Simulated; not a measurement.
Ge wire along [100], 21 atoms a period, H-terminated: electronic bands.

Level of theory: DFT PBE, plane waves, PAW; bands of a perfect wire; PAW set soft_1. Run with cutoff 420 eV, 1×1×14 k-mesh, Fermi-Dirac occupations, smearing width 0.05 eV, PAW set soft 1. The program's warnings: k point list ram cut and xc potential rough in thin density.

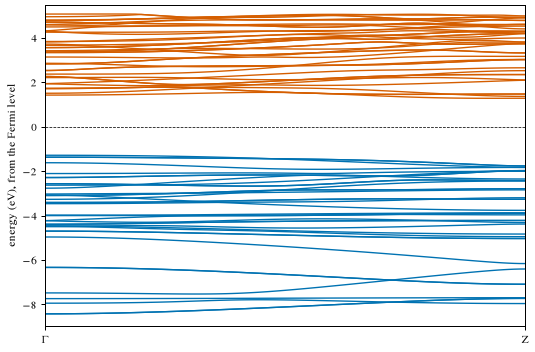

Electronic bands along the path; lines of filled and empty bands in two colours.

Question: Read off the main features.

On this path the gap is indirect, 2.56 eV, with the valence top at Γ and the conduction bottom between Γ and Z. The least direct gap is 2.71 eV. The 314 valence electrons fill 157 bands exactly, which allows a gap.

Cost of the run (SCF, bands and DOS, PBE, Ge21H20, 41 atoms, k-mesh 1×1×14, cutoff 420 eV): 15 min of wall time on 4 threads of Arm Neoverse V2, shared host.

[Hosts, paths, dates, database ids (printed as entryN), source tags and the programs' standing remarks are cut or masked in the printed files.]
